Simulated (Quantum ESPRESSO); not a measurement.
# Core-hole calculation of the Cu K edge in CuS (Fm-3m), part 2 of 4

Aim: the near-edge shape at the Cu K edge of CuS (Fm-3m), and what the core hole does to it.

Quantum ESPRESSO 7.5; X-ray absorption near-edge structure, plane-wave PAW LDA, one-electron final states by a Lanczos continued fraction.

So far. Step 2 (The field without a hole): The mesh shows no gap, so the system is treated as a metal and the core electron is put at the Fermi level (neutral cell). Step 3 (Spectrum without a core hole, Cu atom 1): Main maxima below 30 eV (height): 8.3 eV (1.24), 14.4 eV (1.40), 17.1 eV (1.52) and 28.7 eV (1.47). A K edge sees empty p states on the absorber.

## Step 5: The atom with a core hole

Level of this step: all-electron atom with a core hole and its PAW potential, LDA, scalar-relativistic (Quantum ESPRESSO).

The final state has one core electron fewer, so a PAW data set is made for an atom with that hole.

Cu.lda-dn-kjpaw-1sch.ld1.in

```
&input
   title='Cu', zed=29., rel=1, iswitch=3, dft='PZ',
   config='1s1 2s2 2p6 3s2 3p6 4s2 4p0 3d10'
/
&inputp
   file_pseudopw='Cu.lda-dn-kjpaw-1sch.UPF', author='',
   lpaw=.true.,
   pseudotype=3,
   lloc=-1,
   rcloc=1.9,
   which_augfun='PSQ',
   rmatch_augfun_nc=.true.,
   nlcc=.true.,
   new_core_ps=.true.,
   rcore=1.0,
   tm=.true.,
   zval=12,
   lgipaw_reconstruction=.true., use_paw_as_gipaw=.true.
/
6
4S  1  0  2.00  0.00  1.17  2.10  0.0
4S  1  0  0.00  6.10  1.17  2.10  0.0
4P  2  1  0.00  0.00  1.17  2.10  0.0
4P  2  1  0.00  6.30  1.17  2.10  0.0
3D  3  2  10.00  0.00  1.17  1.80  0.0
3D  3  2  0.00  -0.20  1.17  1.80  0.0
```

On the command line:

```sh
> ld1.x < Cu.lda-dn-kjpaw-1sch.ld1.in > Cu.lda-dn-kjpaw-1sch.ld1.out
```

The program printed:

```text
     [... banner and references ...]
PAW data will be used for GIPAW calculation
     --------------------------- All-electron run ----------------------------

     Cu
     scalar relativistic calculation

     atomic number is 29.00
     dft =PZ   lsd =0 sic =0 latt =0  beta=0.20 tr2=1.0E-14
     Exchange-correlation= PZ
                           (   1   1   0   0   0   0   0)
     mesh =1199 r(mesh) = 100.25372 a.u. xmin = -7.00 dx = 0.01250
     1 Ry =  13.60569312 eV, c = 137.03599908

     n l     nl                  e(Ry)          e(Ha)          e(eV)
     1 0     1S 1( 1.00)      -673.7219      -336.8609     -9166.4529
     2 0     2S 1( 2.00)       -83.0473       -41.5236     -1129.9159
     2 1     2P 1( 6.00)       -73.5362       -36.7681     -1000.5110
[...]
3 2     3D 1(10.00)        -0.7898        -0.3949       -10.7453

     final scf error:  3.6E-15 reached in  23 iterations

     Etot =   -2643.535718 Ry,   -1321.767859 Ha,  -35967.135736 eV

     Ekin =    2675.040961 Ry,    1337.520480 Ha,   36395.786403 eV
     Encl =   -6539.748393 Ry,   -3269.874196 Ha,  -88977.809733 eV
     Eh   =    1335.868962 Ry,     667.934481 Ha,   18175.423154 eV
     Exc  =    -114.697248 Ry,     -57.348624 Ha,   -1560.535560 eV

     normalization and overlap integrals

     s(1S/1S) =  1.000000  <r> =   0.0517  <r2> =    0.0036  r(max) =   0.0341
     s(1S/2S) = -0.004157
     s(1S/3S) = -0.001547
     s(1S/4S) = -0.000367
     s(2S/2S) =  1.000000  <r> =   0.2298  <r2> =    0.0623  r(max) =   0.1935
[...]
s(2P/2P) =  1.000000  <r> =   0.1991  <r2> =    0.0486  r(max) =   0.1526
     s(2P/3P) = -0.000741
     s(2P/4P) = -0.000107
     s(3S/3S) =  1.000000  <r> =   0.6915  <r2> =    0.5532  r(max) =   0.5961
[...]
Encl =   -6539.748393 Ry,   -3269.874196 Ha,  -88977.809733 eV
     Eh   =    1335.868962 Ry,     667.934481 Ha,   18175.423154 eV
     Exc  =    -114.697248 Ry,     -57.348624 Ha,   -1560.535560 eV

     normalization and overlap integrals

[...]
s(2S/4S) = -0.000212
     s(2P/2P) =  1.000000  <r> =   0.1991  <r2> =    0.0486  r(max) =   0.1526
     s(2P/3P) = -0.000741
     s(2P/4P) = -0.000107
     s(3S/3S) =  1.000000  <r> =   0.6915  <r2> =    0.5532  r(max) =   0.5961
     s(3S/4S) = -0.000124
     s(3P/3P) =  1.000000  <r> =   0.7159  <r2> =    0.6064  r(max) =   0.5961
     s(3P/4P) = -0.000066
     s(4S/4S) =  1.000000  <r> =   2.6699  <r2> =    8.3652  r(max) =   2.1069
     s(4P/4P) =  1.000000  <r> =   4.1268  <r2> =   20.8534  r(max) =   3.0274
     s(3D/3D) =  1.000000  <r> =   0.9068  <r2> =    1.1188  r(max) =   0.5600

     ------------------------ End of All-electron run ------------------------

     ---------------------- Testing the pseudopotential ----------------------

     Cu
     scalar relativistic calculation

     atomic number is 29.00   valence charge is 12.00
     dft = SLA  PZ   NOGX NOGC   lsd =0 sic =0 latt =0  beta=0.20 tr2=1.0E-14
     mesh =1199 r(mesh) = 100.25372 xmin = -7.00 dx = 0.01250

     n l     nl             e AE (Ry)        e PS (Ry)    De AE-PS (Ry)
     1 0     4S   1( 2.00)       -0.44770       -0.44770        0.00000
     2 1     4P   1( 0.00)       -0.09469       -0.09469        0.00000
     3 2     3D   1(10.00)       -0.78977       -0.78977        0.00001

     eps = 8.1E-15  iter =  4

     Etot =   -2643.535718 Ry,   -1321.767859 Ha,  -35967.135736 eV
     Etotps =  -215.925849 Ry,    -107.962925 Ha,   -2937.820843 eV

     Ekin =     228.621191 Ry,     114.310595 Ha,    3110.549765 eV
     Encl =    -453.165261 Ry,    -226.582630 Ha,   -6165.627470 eV
     Ehrt =     123.315460 Ry,      61.657730 Ha,    1677.792311 eV
     Ecxc =    -114.697240 Ry,     -57.348620 Ha,   -1560.535448 eV
     (Ecc =     -19.984111 Ry,      -9.992055 Ha,    -271.897679 eV)

     ---------------------- End of pseudopotential test ----------------------
```

It took 0.88 s on 1 MPI rank of AMD EPYC 7R13 (Zen 3), shared host; peak memory 0.13 GiB.

Removing the core electron and adding it to the valence shell costs the free atom 8992.5 eV.

## Step 6: Supercell with XCH, Cu atom 1

The holes are 6.0 Å apart. The excited electron is kept in the cell, where it fills the lowest empty states and screens the hole.

scf.in

```
&control
   calculation='scf', prefix='x', pseudo_dir='../pp', outdir='tmp', tprnfor=.true.
/
&system
   ibrav=0, nat=12, ntyp=3, nbnd=64
   ecutwfc=61, ecutrho=340
   occupations='smearing', smearing='mv', degauss=0.015
/
&electrons
   conv_thr=1.2e-07, electron_maxstep=120
   mixing_beta=0.5
/
ATOMIC_SPECIES
Cu0 1.0 Cu.lda-dn-kjpaw-1sch.UPF
Cu 1.0 Cu.lda-dn-kjpaw.UPF
S 1.0 S.lda-nl-kjpaw.UPF
CELL_PARAMETERS angstrom
  2.43990300 4.87980600 2.43990300
  4.87980600 -2.43990300 -2.43990300
  -2.43990300 4.87980600 -2.43990300
ATOMIC_POSITIONS crystal
Cu0  0.00000000 0.00000000 0.00000000
Cu   0.50000000 0.33333333 0.16666667
Cu   0.00000000 0.66666667 0.33333333
Cu   0.00000000 0.33333333 0.66666667
Cu   0.50000000 0.66666667 0.83333333
Cu   0.50000000 0.00000000 0.50000000
S    0.75000000 0.00000000 0.75000000
S    0.25000000 0.33333333 0.91666667
S    0.75000000 0.66666667 0.08333333
S    0.75000000 0.33333333 0.41666667
S    0.25000000 0.66666667 0.58333333
S    0.25000000 0.00000000 0.25000000
K_POINTS automatic
5 5 5 0 0 0
```

On the command line:

```sh
> OMP_NUM_THREADS=1 mpirun --oversubscribe --bind-to none -np 4 pw.x -nk 4 -in scf.in > scf.out
```

The program printed:

```text
     [... banner and references ...]
[banner, memory and clock lines left out]
using ibrav=0 with symmetry is DISCOURAGED, use correct ibrav instead

     G-vector sticks info

     bravais-lattice index     =            0
     lattice parameter (alat)  =      11.2940  a.u.
     unit-cell volume          =    1176.2389 (a.u.)^3
     number of atoms/cell      =           12
     number of atomic types    =            3
     number of electrons       =       103.00
     number of Kohn-Sham states=           64
     kinetic-energy cutoff     =      61.0000  Ry
     charge density cutoff     =     340.0000  Ry
     scf convergence threshold =      1.2E-07
     mixing beta               =       0.5000
     number of iterations used =            8  plain     mixing
     Exchange-correlation= SLA  PZ   NOGX NOGC
                           (   1   1   0   0   0   0   0)

     celldm(1)=  11.293981  celldm(2)=   0.000000  celldm(3)=   0.000000
     celldm(4)=   0.000000  celldm(5)=   0.000000  celldm(6)=   0.000000

     crystal axes: (cart. coord. in units of alat)
               a(1) = (   0.408248   0.816497   0.408248 )
               a(2) = (   0.816497  -0.408248  -0.408248 )
               a(3) = (  -0.408248   0.816497  -0.408248 )

     reciprocal axes: (cart. coord. in units 2 pi/alat)
               b(1) = (  0.612372  0.612372  0.612372 )
               b(2) = (  0.816497 -0.000000 -0.816497 )
               b(3) = ( -0.204124  0.612372 -1.020621 )

     PseudoPot. #1 for Cu:     Pseudo is Projector augmented-wave + core cor, Zval = 12.0

     PseudoPot. #2 for Cu:     Pseudo is Projector augmented-wave + core cor, Zval = 11.0

[...]
iteration # 12     ecut=    61.00 Ry     beta= 0.50
     Davidson diagonalization with overlap
     ethr =  3.02E-10,  avg # of iterations =  4.1

     End of self-consistent calculation

          k = 0.0000 0.0000 0.0000 (  9443 PWs)   bands (ev):

    -5.2059  -3.2479  -2.9509  -2.9357  -2.9352  -2.9218   2.0087   2.2416
     2.3305   2.4088   2.4278   2.7132   3.5137   3.6635   3.7127   4.1382
     4.2830   4.5643   4.6715   5.0744   5.2745   5.2830   5.3595   5.4361
[...]
8.7900   8.7951   9.0443   9.2498  10.5022  10.5206  12.8100  13.2043
    13.2049  13.6848  14.2814  14.5673  15.5534  15.6351  16.0584  16.2349

     [... bands of 38 further k-points ...]

     the Fermi energy is     9.5860 ev

!    total energy              =   -1639.04581095 Ry
     total all-electron energy =    -23944.220738 Ry
     estimated scf accuracy    <       0.00000005 Ry
     smearing contrib. (-TS)   =      -0.00033668 Ry
     internal energy E=F+TS    =   -1639.04547426 Ry

     The total energy is F=E-TS. E is the sum of the following terms:
     one-electron contribution =    -259.24563459 Ry
     hartree contribution      =     248.20255456 Ry
     xc contribution           =    -296.66294895 Ry
     ewald contribution        =    -574.57718305 Ry
     one-center paw contrib.   =    -756.76226223 Ry

     convergence has been achieved in  12 iterations

     Forces acting on atoms (cartesian axes, Ry/au):

     atom    1 type  1   force =     0.00000000    0.00000000    0.00000000
     atom    2 type  2   force =    -0.00039132    0.00000000    0.00039132
     atom    3 type  2   force =     0.00018045   -0.00000000   -0.00018045
[...]
atom   11 type  3   force =    -0.00053232   -0.00033378    0.01366162
     atom   12 type  3   force =    -0.00005812    0.01426772   -0.00005812

     Total force =     0.034000     Total SCF correction =     0.000173

     XML data file, charge density, pseudopotentials, collected wavefunctions
```

Run time: 1.8 min. Hardware: 4 MPI ranks; peak memory 0.36 GiB.

Energy with the hole: -325777.719 eV, cores included.

## Step 7: Spectrum with XCH, Cu atom 1

The Lanczos recursion gives the spectrum without computing empty bands; each polarisation needs a run of its own on the full k mesh. xe0 is set between filled and empty states, and states below it are cut, here at the Fermi level, which holds the excited electron. The file of filecore holds the core orbital, taken from the hole-free data set.

xspectra.in

```
&input_xspectra
   calculation='xanes_dipole', edge='K'
   prefix='x', outdir='tmp', xiabs=1, xe0=9.586
   xonly_plot=.false., x_save_file='xanes.sav'
   xniter=3000, xcheck_conv=20, xerror=0.005
   xcoordcrys=.false., xepsilon(1)=1, xepsilon(2)=0, xepsilon(3)=0
/
&plot
   xnepoint=413, xemin=-10, xemax=45, terminator=.true., cut_occ_states=.true.
   xgamma=0.4
/
&pseudos
   filecore='../Cu.wfc'
/
&cut_occ
   cut_desmooth=0.1, cut_stepl=0.05, cut_stepu=0.05, cut_ierror=1e-5
/
4 5 5 0 0 0
```

xspectra_1.in, as its differences from xspectra.in of step 7:

```diff
@@ -5,3 +5,3 @@
    xniter=3000, xcheck_conv=20, xerror=0.005
-   xcoordcrys=.false., xepsilon(1)=1, xepsilon(2)=0, xepsilon(3)=0
+   xcoordcrys=.false., xepsilon(1)=0, xepsilon(2)=1, xepsilon(3)=0
 /
```

On the command line:

```sh
> OMP_NUM_THREADS=1 mpirun --oversubscribe --bind-to none -np 4 xspectra.x -nk 4 -in xspectra.in > xspectra.out
```

The program printed:

```text
     [... banner and references ...]
Reading input_file

     calculation: xanes_dipole

     xepsilon  [cartesian coordinates]:   1.000000   0.000000   0.000000

     xonly_plot: FALSE
        => complete calculation: Lanczos + spectrum plot

     filecore (core-wavefunction file): ../Cu.wfc

     main plot parameters:
        cut_occ_states: TRUE
        gamma_mode:  constant
        -> using xgamma [eV]:  0.40
        xemin [eV]: -10.00
        xemax [eV]:  45.00
        xnepoint:  413
        xe0 [eV]:   9.586000 (energy zero read in input file)

     WARNING: variable ef_r is obsolete

                      Reading SCF save directory: x.save

     tmp/x.save/

     Exchange-correlation= PZ
                           (   1   1   0   0   0   0   0)

     G-vector sticks info

                           Getting the Fermi energy

     From SCF save directory:
        ehomo [eV]:    9.9332 (highest occupied level)
        elumo [eV]:    9.9539 (lowest occupied level)
        ef    [eV]:    9.9332

     -> ef (in eV) will be written in x_save_file

                           Energy zero of the spectrum

     -> ef will NOT be used as energy zero of the spectrum
       (because xe0 read in input file)

     G-vector sticks info

     bravais-lattice index     =            0
     lattice parameter (alat)  =      11.2940  a.u.
     unit-cell volume          =    1176.2389 (a.u.)^3
     number of atoms/cell      =           12
     number of atomic types    =            3
     number of electrons       =       103.00
     number of Kohn-Sham states=           64
     kinetic-energy cutoff     =      61.0000  Ry
     charge density cutoff     =     340.0000  Ry
     Exchange-correlation= PZ
                           (   1   1   0   0   0   0   0)

     celldm(1)=  11.293981  celldm(2)=   0.000000  celldm(3)=   0.000000
     celldm(4)=   0.000000  celldm(5)=   0.000000  celldm(6)=   0.000000

     crystal axes: (cart. coord. in units of alat)
               a(1) = (   0.408248   0.816497   0.408248 )
               a(2) = (   0.816497  -0.408248  -0.408248 )
               a(3) = (  -0.408248   0.816497  -0.408248 )

     reciprocal axes: (cart. coord. in units 2 pi/alat)
               b(1) = (  0.612372  0.612372  0.612372 )
               b(2) = (  0.816497 -0.000000 -0.816497 )
               b(3) = ( -0.204124  0.612372 -1.020621 )

     PseudoPot. #1 for Cu:     Pseudo is Projector augmented-wave + core cor, Zval = 12.0

     PseudoPot. #2 for Cu:     Pseudo is Projector augmented-wave + core cor, Zval = 11.0

     ../pp/S.lda-nl-kjpaw.UPF
     Pseudo is Projector augmented-wave + core cor, Zval =  6.0
     Shape of augmentation charge: PSQ
     Using radial grid of 1151 points,  4 beta functions with:
                l(1) =   0
                l(2) =   0
                l(3) =   1
                l(4) =   1
     Q(r) pseudized with 0 coefficients

     atomic species   valence    mass     pseudopotential
     Cu0              12.00     1.00000     Cu( 1.00)
     Cu               11.00     1.00000     Cu( 1.00)
     S                 6.00     1.00000     S ( 1.00)

      4 Sym. Ops., with inversion, found

   Cartesian axes

     site n.     atom                  positions (alat units)
         1        Cu0    tau(   1) = (   0.0000000   0.0000000   0.0000000  )
         2        Cu     tau(   2) = (   0.4082483   0.4082483   0.0000000  )
         3        Cu     tau(   3) = (   0.4082483  -0.0000000  -0.4082483  )
         4        Cu     tau(   4) = (  -0.0000000   0.4082483  -0.4082483  )
         5        Cu     tau(   5) = (   0.4082483   0.8164966  -0.4082483  )
         6        Cu     tau(   6) = (   0.0000000   0.8164966   0.0000000  )
         7        S      tau(   7) = (  -0.0000000   1.2247449  -0.0000000  )
         8        S      tau(   8) = (  -0.0000000   0.8164966  -0.4082483  )
         9        S      tau(   9) = (   0.8164966   0.4082483   0.0000000  )
        10        S      tau(  10) = (   0.4082483   0.8164966   0.0000000  )
        11        S      tau(  11) = (   0.4082483   0.4082483  -0.4082483  )
        12        S      tau(  12) = (   0.0000000   0.4082483   0.0000000  )

     number of k points=   100  Marzari-Vanderbilt smearing, width (Ry)=  0.0150

     Number of k-points >= 100: set verbosity='high' to print them.

     Dense  grid:   124611 G-vectors     FFT dimensions: (  72,  72,  72)

     Smooth grid:    75745 G-vectors     FFT dimensions: (  60,  60,  60)

     The potential is recalculated from file :
     tmp/x.save/charge-density

     Starting wfcs are   78 atomic wfcs
     Checking if some PAW data can be deallocated...

               Reading core wavefunction file for the absorbing atom

     ../Cu.wfc successfully read

                              Attributing the PAW radii
                     for the absorbing atom [units: Bohr radius]

        PAW proj 1: r_paw(l= 0)= 3.15  (1.5*r_cut)
        PAW proj 2: r_paw(l= 0)= 3.15  (1.5*r_cut)
        PAW proj 3: r_paw(l= 1)= 3.15  (1.5*r_cut)
        PAW proj 4: r_paw(l= 1)= 3.15  (1.5*r_cut)
        PAW proj 5: r_paw(l= 2)= 2.70  (1.5*r_cut)
        PAW proj 6: r_paw(l= 2)= 2.70  (1.5*r_cut)

        NB: The calculation will not necessary use all these r_paw values.
            - For a edge in the electric-dipole approximation,
              only the r_paw(l=1) values are used.
            - For a K edge in the electric-quadrupole approximation,
              only the r_paw(l=2) values are used.

            - For a L2 or L3 edge in the electric-quadrupole approximation,

              all projectors (s, p and d) are used.

                          Starting XANES calculation
                     in the electric dipole approximation

     Method of calculation based on the Lanczos recursion algorithm
        - STEP 1: Construction of a kpoint-dependent Lanczos basis,
          in which the Hamiltonian is tridiagonal (each 'iter'
          corresponds to the calculation of one more Lanczos vector)
        - STEP 2: Calculation of the cross-section as a continued fraction
          averaged over the k-points.

     ... Begin STEP 1 ...

        Radial transition matrix element(s) used in the calculation of the
        initial vector of the Lanczos basis (|tilde{phi}_abs> normalized)
        | For PAW proj. (l=1) #1: radial matrix element =   0.003744213
        | For PAW proj. (l=1) #2: radial matrix element =   0.007051995

NB: the    25 k-point are not all listed below because npool=  4
        |-------------------------------------------------------------
        ! k-point #     1:  ( 0.0000,  0.0000,  0.0000),  0.0200,   1
        |-------------------------------------------------------------
 okvan= T
        |   Norm of the initial Lanczos vector: 0.52160529E-02
        |   Estimated error at iter     20:   1.01116066
        |   Estimated error at iter     40:   0.24262834
        |   Estimated error at iter     60:   0.19714749
        |   Estimated error at iter     80:   0.19686335
        |   Estimated error at iter    100:   0.21093199
[...]
!   => CONVERGED at iter    440 with error=  0.00416487
        |-------------------------------------------------------------
        ! k-point #     2:  (-0.0408,  0.1225, -0.2041),  0.0200,   1
        |-------------------------------------------------------------
 okvan= T
        |   Norm of the initial Lanczos vector: 0.52160525E-02
[...]
!   => CONVERGED at iter    520 with error=  0.00476419
        |-------------------------------------------------------------
     [... 22 further k-points ...]
        ! k-point #    25:  ( 0.4899,  0.4899, -1.4697),  0.0200,   1
        |-------------------------------------------------------------
 okvan= T
        |   Norm of the initial Lanczos vector: 0.52160560E-02
[...]
|   Estimated error at iter    400:   0.03159836
        |   Estimated error at iter    420:   0.01537302
        |   Estimated error at iter    440:   0.02159402
        !   => CONVERGED at iter    460 with error=  0.00417916

     Results of STEP 1 successfully written in x_save_file
     x_save_file name:
     ->  xanes.sav
     x_save_file version:  2

     ... End STEP 1 ...

     ... Begin STEP 2 ...

     The spectrum is calculated using the following parameters:
        xe0 [eV]:    9.5860
        the occupied states are elimintate from the spectrum
        xemin [eV]: -10.00
        xemax [eV]:  45.00
        xnepoint:  413
        constant broadening parameter [eV]:    0.400
        Core level energy [eV]:  -8979.
         (from electron binding energy of neutral atoms in X-ray data booklet)

     Cross-section successfully written in xanes.dat

     ... End STEP 2 ...

                                END JOB XSpectra
```

Run time: 3.5 min. Hardware: 4 MPI ranks; peak memory 0.19 GiB.

The Cu K spectrum, Cu atom 1, excited-electron core hole (neutral cell) (energy from the energy zero of the input (xe0, at the border of filled and empty states); intensity scaled to a mean of 1 over the first 20 eV; folded afterwards to Lorentzian half width 0.78 eV up to 4 eV, rising linearly to 1.75 eV at 25 eV; the points at xe0, where the cut of filled states can leave a spike, are interpolated):

```tsv
E (eV)	intensity
-2.0	0.07
-0.5	0.12
1.0	0.18
2.5	0.31
4.0	0.69
5.5	1.12
7.0	1.35
8.5	1.20
10.0	1.01
11.5	0.98
13.0	1.26
14.5	1.31
16.0	1.32
17.5	1.33
19.0	1.11
20.5	1.00
22.0	1.06
23.5	1.17
25.0	1.22
26.5	1.22
28.0	1.26
29.5	1.18
31.0	0.96
```

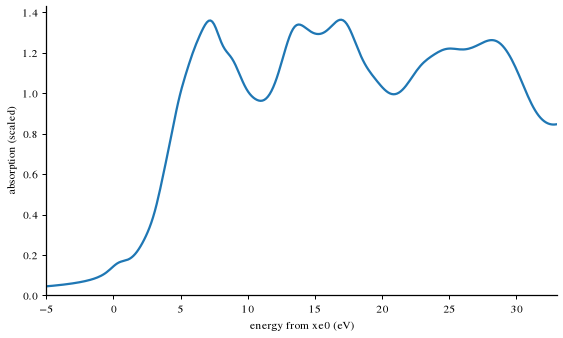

The Cu K edge, Cu atom 1, excited-electron core hole (neutral cell): main maxima at 7.2, 13.8 and 17.0 eV.

Main maxima below 30 eV (height): 7.2 eV (1.36), 13.8 eV (1.34), 17.0 eV (1.36) and 28.2 eV (1.26). 

The total-energy difference is 8995.09 eV. One term is added: -29.79 eV, since the hole is spin-paired here and a spin-polarised one costs that much less in the free atom (computed apart). The photon energy is then 8965.30 eV. The tabulated edge of the element is 8979 eV. The functional leaves an error in such absolute values: in the free atom LDA prices this hole 18.3 eV below PBE (computed apart), and PBE is itself good to a few eV.

[end of part 2 of 4]

[Banner, clock and machine lines of the logs are left out without a mark of their own.]

[Logs are printed without paths, hosts, clocks, repeated set-up lines and the standing remarks that a program may print on its own settings, such as how far it seeks lower states.]

[Hosts, paths, dates, database ids (printed as entryN), source tags and the programs' standing remarks are cut or masked in the printed files.]

[Lists of maxima count a maximum above −3 eV only where it reaches 4 % of the highest in the window and stands out from its surroundings by 2 % of it (1.5 % where it reaches 55 %); shoulders and weaker maxima are passed over, and of the rest the first, up to two pre-edge ones and the few strongest are named.]
